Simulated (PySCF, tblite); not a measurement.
# C₄H₁₂AsB: geometry, infrared bands and NMR shifts

Wanted: the infrared bands and NMR shifts of C₄H₁₂AsB (`B[AsH]CCCC`), by calculation.

The runs use tblite 0.8.0 and PySCF 2.14.0, with density-fitted response routines of our own; the level of theory stands in each step. All values are computed, except where a source is named. Atoms count from 0, in the outputs and in this text.

### 1 The starting structure

18 atoms, charge 0, multiplicity 1; geometry from: force field or distance geometry start.

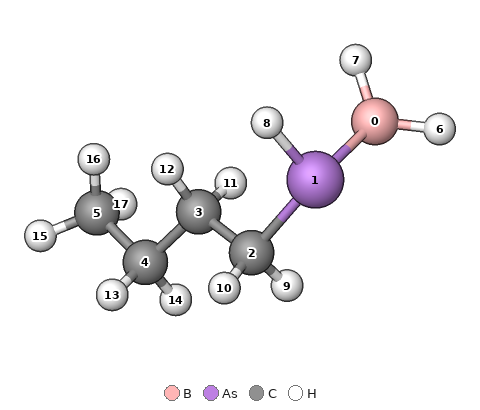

As it starts; boron pink, arsenic purple, carbon grey, hydrogen white, atoms numbered.

### 2 Optimising the geometry with GFN2-xTB

What the job is given:

```
{"job": {"kind": "relax", "xc": "GFN2-xTB", "basis": "xTB"}, "charge": 0, "multiplicity": 1}
B      3.226900     0.086800    -1.000200
As     2.279800    -0.717100     0.611700
C      0.438800    -1.253900     0.226900
C     -0.315800    -0.009800    -0.182800
C     -1.769600    -0.287600    -0.502600
C     -2.366200     1.055000    -0.888700
H      4.150600    -0.514500    -1.442500
H      3.354300     1.281600    -1.057800
H      2.274400     0.392100     1.727100
H      0.480800    -1.898600    -0.687800
H     -0.024200    -1.793800     1.075500
H      0.153900     0.393700    -1.109500
H     -0.251000     0.790900     0.596500
H     -2.310000    -0.727300     0.357700
H     -1.843000    -0.968600    -1.387800
H     -3.443500     1.115100    -0.598500
H     -1.793500     1.827900    -0.313000
H     -2.251500     1.234400    -1.965400
```

On the command line:

```bash
$ OMP_NUM_THREADS=1 python probes_run.py task.json out
```

The driver reads the jobs from task.json and runs them one after another.

The log of the run:

```text
step      E/eV     max force
  0    -495.64063    2.393
  1    -495.83990    1.886
  2    -496.10303    0.937
  3    -496.20075    0.759
  4    -496.31798    0.724
  5    -496.36798    0.664
  6    -496.40733    0.476
  7    -496.42329    0.383
  8    -496.44313    0.357
  9    -496.46532    0.458
 10    -496.48786    0.419
 11    -496.50213    0.287
 12    -496.51243    0.252
 13    -496.52268    0.275
 14    -496.53152    0.248
 15    -496.53871    0.194
 16    -496.54543    0.219
 17    -496.55383    0.257
 18    -496.56598    0.303
 19    -496.58150    0.336
 20    -496.59664    0.253
 21    -496.60930    0.298
 22    -496.61934    0.251
 23    -496.62610    0.210
 24    -496.63145    0.164
 25    -496.63778    0.226
 26    -496.64684    0.348
 27    -496.65958    0.388
 28    -496.67310    0.379
 29    -496.68313    0.262
 30    -496.68987    0.170
 31    -496.69540    0.216
 32    -496.70056    0.261
 33    -496.70179    0.350
 34    -496.70706    0.141
 35    -496.70901    0.097
 36    -496.71070    0.079
 37    -496.71190    0.113
 38    -496.71385    0.139
 39    -496.71607    0.125
 40    -496.71864    0.116
 41    -496.72145    0.140
 42    -496.72505    0.164
 43    -496.72968    0.176
 44    -496.73521    0.189
 45    -496.73906    0.134
 46    -496.74175    0.112
 47    -496.74310    0.089
 48    -496.74557    0.094
 49    -496.74774    0.106
 50    -496.75053    0.116
 51    -496.75207    0.081
 52    -496.75300    0.065
 53    -496.75374    0.050
 54    -496.75444    0.048
 55    -496.75501    0.047
 56    -496.75546    0.045
 57    -496.75589    0.037
 58    -496.75632    0.046
 59    -496.75671    0.049
 60    -496.75703    0.051
 61    -496.75731    0.047
 62    -496.75756    0.041
 63    -496.75781    0.037
 64    -496.75803    0.037
 65    -496.75821    0.035
 66    -496.75838    0.030
 67    -496.75858    0.036
 68    -496.75884    0.042
 69    -496.75919    0.044
 70    -496.75961    0.048
 71    -496.76006    0.044
 72    -496.76048    0.043
 73    -496.76083    0.048
 74    -496.76108    0.033
 75    -496.76127    0.029
 76    -496.76144    0.027
 77    -496.76160    0.032
 78    -496.76172    0.029
 79    -496.76181    0.020
 80    -496.76186    0.018
 81    -496.76190    0.013
 82    -496.76192    0.011
 83    -496.76193    0.012
 84    -496.76196    0.012
 85    -496.76199    0.012
 86    -496.76202    0.013
 87    -496.76204    0.012
 88    -496.76207    0.013
 89    -496.76211    0.014
 90    -496.76217    0.021
 91    -496.76224    0.025
 92    -496.76233    0.022
 93    -496.76243    0.026
 94    -496.76256    0.025
 95    -496.76271    0.034
 96    -496.76284    0.033
 97    -496.76294    0.020
 98    -496.76300    0.015
 99    -496.76304    0.014
100    -496.76307    0.016
101    -496.76310    0.013
102    -496.76313    0.013
103    -496.76315    0.012
104    -496.76317    0.012
105    -496.76319    0.009
```

Along the way: (not every step is listed)

```tsv
step	energy from step 0 (eV)	largest force (eV/Å)
0	0.0000	2.3926
1	-0.1993	1.8856
2	-0.4624	0.9368
3	-0.5601	0.7593
4	-0.6773	0.7243
5	-0.7274	0.6643
6	-0.7667	0.4765
7	-0.7827	0.3829
8	-0.8025	0.3569
17	-0.9132	0.2572
26	-1.0062	0.3478
35	-1.0684	0.0968
44	-1.0946	0.1890
53	-1.1131	0.0501
62	-1.1169	0.0412
71	-1.1194	0.0438
80	-1.1212	0.0181
89	-1.1215	0.0137
98	-1.1224	0.0150
100	-1.1224	0.0162
101	-1.1225	0.0128
102	-1.1225	0.0125
103	-1.1225	0.0117
104	-1.1225	0.0117
105	-1.1226	0.0092
```

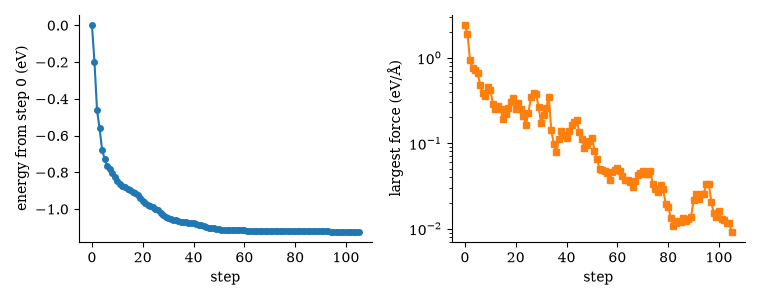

Energy and largest force along the relaxation.

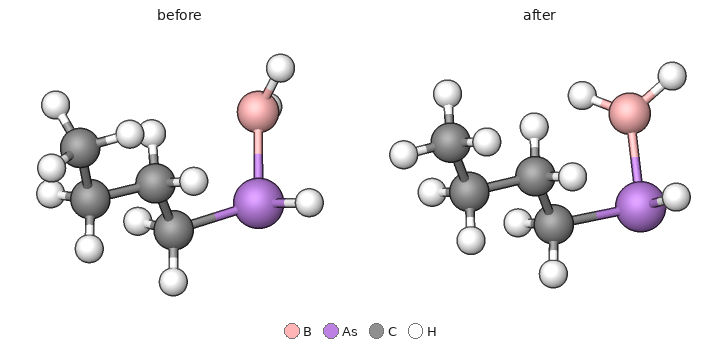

Before and after, at one scale.

Distances of close pairs at the start and the end, largest changes first:

```tsv
bond	before (Å)	after (Å)	change (Å)
As1–H8	1.573	1.507	-0.066
B0–As1	2.035	1.974	-0.061
As1–C2	1.956	1.996	+0.040
C5–H16	1.121	1.088	-0.033
B0–H7	1.203	1.172	-0.031
C5–H15	1.117	1.088	-0.030
C4–H14	1.119	1.093	-0.026
C2–H9	1.120	1.094	-0.026
```

The end geometry stands in the next job.

### 3 Harmonic vibrations with GFN2-xTB

What the job is given:

```
{"job": {"kind": "ir", "xc": "GFN2-xTB", "basis": "xTB"}, "charge": 0, "multiplicity": 1}
B      3.050010     0.110661    -0.862065
As     2.475200    -0.865708     0.754275
C      0.567513    -1.201766     0.272689
C     -0.177415     0.051106    -0.165308
C     -1.640608    -0.234301    -0.499357
C     -2.370090     1.020125    -0.964261
H      2.780825    -0.301346    -1.927561
H      3.780084     1.025225    -0.805654
H      2.209387     0.345796     1.609989
H      0.564560    -1.942125    -0.533131
H      0.056296    -1.655743     1.127332
H      0.316744     0.481840    -1.042442
H     -0.134237     0.798821     0.634108
H     -2.139653    -0.637470     0.385244
H     -1.690565    -0.994841    -1.282597
H     -3.410249     0.797498    -1.190714
H     -2.343813     1.785397    -0.191309
H     -1.902747     1.423149    -1.860415
```

The log of the run:

```text
mode    cm-1     km/mol
  1      62.1      0.27
  2      81.6      0.17
  3     109.4      0.46
  4     133.3      0.15
  5     172.6      0.58
  6     232.6      0.19
  7     264.7      6.32
  8     268.0      2.45
  9     385.4      0.27
 10     484.9     17.93
 11     583.9      3.49
 12     613.1     32.68
 13     665.0     13.90
 14     722.6     17.23
 15     761.5     18.62
 16     790.7     39.39
 17     811.9     78.49
 18     911.2     24.80
 19     936.9      1.65
 20    1028.3     14.37
 21    1065.6      4.16
 22    1098.7      4.27
 23    1112.6      6.66
 24    1164.7     72.78
 25    1208.9      5.01
 26    1213.6      2.07
 27    1265.4      0.21
 28    1282.0      0.57
 29    1303.9      0.06
 30    1362.0      0.95
 31    1416.5      1.35
 32    1460.6      0.21
 33    1487.3      0.39
 34    1497.4      0.19
 35    1505.1      3.14
 36    1506.9      1.28
 37    1867.8    712.74
 38    2601.3    119.67
 39    2635.3    140.84
 40    2917.1      7.60
 41    2926.6     72.79
 42    2936.5     48.07
 43    2942.6     30.00
 44    2964.2     63.38
 45    2977.9     46.63
 46    3028.6     55.88
 47    3031.3     51.77
 48    3037.8     32.51
```

The strongest bands and the atoms that carry them (share of the mass-weighted mode):

```tsv
cm⁻¹	km/mol	atoms
812	78.5	H8 27 %
1165	72.8	H6 45 %, H7 44 %, B0 11 %
1868	712.7	H8 99 %
2601	119.7	H6 76 %, H7 19 %
2635	140.8	H7 73 %, H6 17 %, B0 10 %
2927	72.8	H12 45 %, H11 20 %, H10 13 %, H9 11 %
2964	63.4	H14 48 %, H13 38 %
3029	55.9	H17 57 %, H16 32 %
```

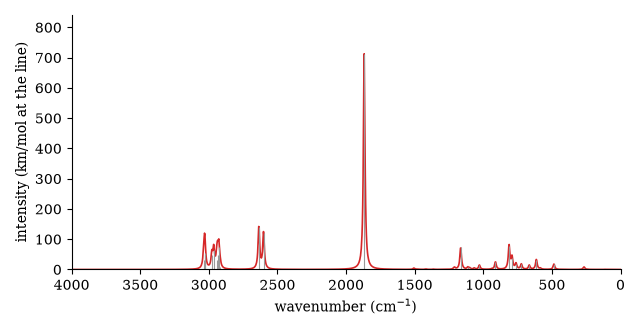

The infrared spectrum from these modes, unscaled. Lines are broadened to a width of 14 cm⁻¹ (Lorentzian).

### 4 Shielding tensors: PBE0/pcSseg-1

The job, as its differences from that of step 3:

```diff
@@ -1,2 +1,2 @@
-{"job": {"kind": "ir", "xc": "GFN2-xTB", "basis": "xTB"}, "charge": 0, "multiplicity": 1}
+{"job": {"kind": "nmr", "xc": "PBE0", "basis": "pcSseg-1"}, "charge": 0, "multiplicity": 1}
 B      3.050010     0.110661    -0.862065
```

Level: GIAO PBE0/pcSseg-1 NMR shielding, non-relativistic, gas phase.

The log of the run:

```text
coarse grid: 62896 points
cycle   1  E = -2419.5241521713  dE = -5.695e-01  |g| = 7.562e-01  |ddm| = 3.642e+00
cycle   2  E = -2419.5134664689  dE =  1.069e-02  |g| = 6.393e-01  |ddm| = 7.799e-01
cycle   3  E = -2419.5709442941  dE = -5.748e-02  |g| = 1.305e-01  |ddm| = 5.577e-01
cycle   4  E = -2419.5749701440  dE = -4.026e-03  |g| = 3.305e-02  |ddm| = 1.679e-01
cycle   5  E = -2419.5752680105  dE = -2.979e-04  |g| = 7.794e-03  |ddm| = 3.547e-02
cycle   6  E = -2419.5752831099  dE = -1.510e-05  |g| = 1.398e-03  |ddm| = 8.271e-03
cycle   7  E = -2419.5752836321  dE = -5.223e-07  |g| = 6.000e-04  |ddm| = 2.222e-03
final grid: 133584 points
cycle   8  E = -2419.5754747633  dE = -3.531e-08  |g| = 7.579e-04  |ddm| = 2.540e-03
cycle   9  E = -2419.5754746224  dE =  1.409e-07  |g| = 1.026e-03  |ddm| = 1.817e-03
cycle  10  E = -2419.5754749370  dE = -3.145e-07  |g| = 6.452e-05  |ddm| = 1.056e-03
cycle  11  E = -2419.5754749380  dE = -1.002e-09  |g| = 9.173e-06  |ddm| = 5.860e-05
cycle  12  E = -2419.5754749380  dE = -2.501e-11  |g| = 5.195e-06  |ddm| = 1.518e-05
converged SCF energy = -2419.5754749380

GIAO shielding tensors (ppm)
atom      isotropic    diamagn.    paramagn.     s11        s22        s33       span
  0 B       -7.479     192.757    -200.236   -137.569    -23.679    138.812    276.381
  1 As    1462.327    2877.639   -1415.312   1213.658   1475.132   1698.191    484.533
  2 C      155.261     249.059     -93.798    139.886    149.354    176.543     36.657
  3 C      136.275     251.042    -114.767    101.708    128.392    178.723     77.015
  4 C      154.851     247.832     -92.982    138.673    152.509    173.371     34.698
  5 C      169.956     245.795     -75.839    158.156    163.830    187.882     29.726
  6 H       21.560      29.761      -8.201      8.310     26.933     29.436     21.126
  7 H       21.674      29.252      -7.577      9.972     26.907     28.144     18.172
  8 H       27.485      30.029      -2.543     20.773     24.912     36.772     15.999
  9 H       29.511      31.829      -2.318     24.711     29.474     34.349      9.638
 10 H       30.043      31.623      -1.579     24.338     30.040     35.752     11.414
 11 H       30.642      35.072      -4.429     25.704     32.890     33.332      7.628
 12 H       30.222      34.636      -4.414     25.177     32.099     33.391      8.214
 13 H       30.492      31.867      -1.375     25.851     30.666     34.959      9.109
 14 H       30.329      31.797      -1.468     25.628     30.770     34.589      8.961
 15 H       30.516      27.363       3.153     25.836     27.585     38.128     12.291
 16 H       30.842      29.813       1.029     26.583     29.310     36.634     10.051
 17 H       30.861      29.689       1.172     26.659     29.389     36.533      9.874
```

Run time: 29 s. Hardware: 1 thread of Arm Neoverse V1, shared host; peak memory 0.89 GiB.

Shifts follow as δ = σ(reference) − σ, with reference shieldings (ppm) from runs at the same level and on the same kind of geometry: 1H TMS 31.72, 13C TMS 186.9, 11B BF3·OEt2 100.1, 75As AsH3 1989. The references are single molecules in the gas phase. Shifts against hydride references such as AlH4− lie on their own scale. Atoms listed in one row are averaged.

```tsv
atoms	environment	σ (ppm)	δ (ppm)
C3	sp3 CH2	136.3	50.7
C4	sp3 CH2	154.9	32.1
C2	sp3 CH2 bonded to As	155.3	31.7
C5	methyl carbon	170.0	17.0
H6, H7	hydrogen on a boron bonded to As	21.62	10.10
H8	hydrogen on an arsenic bonded to C, B	27.49	4.23
H9, H10	hydrogen on an sp3 CH2 bonded to As	29.78	1.94
H13, H14	hydrogen on an sp3 CH2	30.41	1.31
H11, H12	hydrogen on an sp3 CH2	30.43	1.28
H15, H16, H17	hydrogen on a methyl carbon	30.74	0.98
B0	boron bonded to As, 2 H	-7.5	107.5
As1	arsenic bonded to C, B, H	1462	526
```

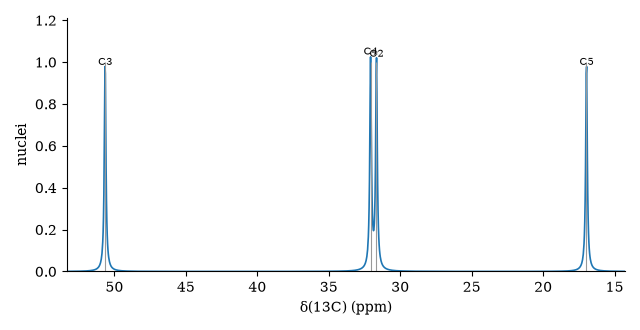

13C lines at the computed shifts, without couplings. Lines are broadened to a width of 0.13 ppm (Lorentzian).

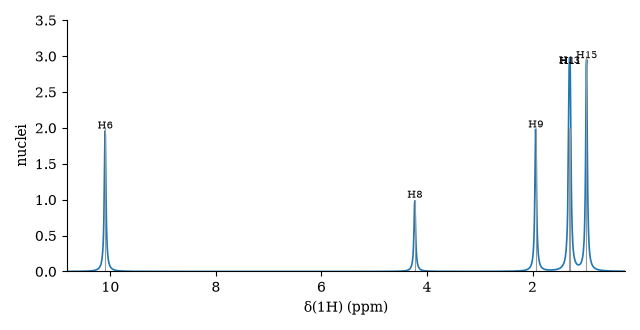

1H lines at the computed shifts, without couplings. Lines are broadened to a width of 0.04 ppm (Lorentzian).

The run also stored atomic charges by several schemes (e):

```tsv
atoms	Mulliken	IAO	Hirshfeld	ESP fit
B0	0.03	-0.20	0.07	0.28
As1	-0.09	0.28	0.10	-0.25
C2	-0.36	-0.41	-0.11	-0.04
C3	-0.25	-0.24	-0.07	0.08
C4	-0.27	-0.25	-0.06	0.19
C5	-0.26	-0.42	-0.12	-0.25
```

ESP fit charges:

B0 0.28; As1 -0.25; C2 -0.04; C3 0.08; C4 0.19; C5 -0.25; H6 -0.09; H7 -0.11; H8 0.06; H9 0.05; H10 0.04; H11 -0.02; H12 -0.01; H13 -0.04; H14 -0.05; H15 0.06; H16 0.05; H17 0.05

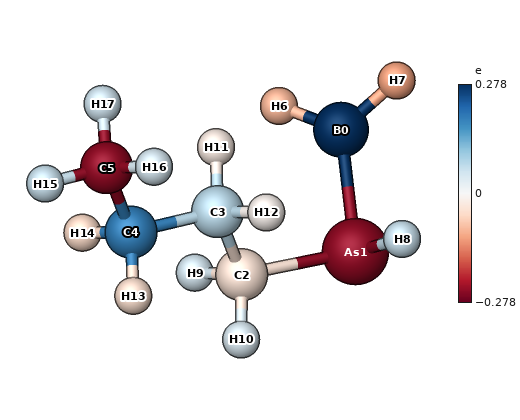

ESP fit charges, as colours on the atoms.

Mayer bond orders: B0–As1 1.16, As1–C2 1.00, C2–C3 1.01, C3–C4 1.03, C4–C5 1.06.

### 5 What came out

| quantity | value |
| --- | --- |
| strongest single infrared mode (GFN2-xTB) | 1868 cm⁻¹, 713 km/mol |
| zero-point energy (GFN2-xTB) | 92.7 kcal/mol |
| 13C shifts against TMS (PBE0/pcSseg-1) | 50.7, 32.1, 31.7, 17.0 ppm |
| 1H shifts against TMS (PBE0/pcSseg-1, means over atoms taken as alike) | 10.10, 4.23, 1.94, 1.31, 1.28, 0.98 ppm |
| 11B shifts against BF3·OEt2 (PBE0/pcSseg-1) | 107.5 ppm |
| 75As shifts against AsH3 (PBE0/pcSseg-1) | 526 ppm |

The optimisation took 105 steps and gained 1.123 eV; among the close pairs (by a distance rule), As1–H8 changed most, from 1.573 to 1.507 Å. No mode is imaginary among the 48: a minimum at this level. The strongest single mode, at 1868 cm⁻¹, moves mainly H8. GFN2-xTB is a fitted tight-binding method: band positions and strengths are rough. Its intensities can rank the bands wrongly. At PBE0/pcSseg-1: Shielding is most anisotropic at As1 (span 485 ppm, paramagnetic term -1415 ppm). Spin-orbit coupling is left out, which matters for shieldings and couplings at and beside the heavy atoms.
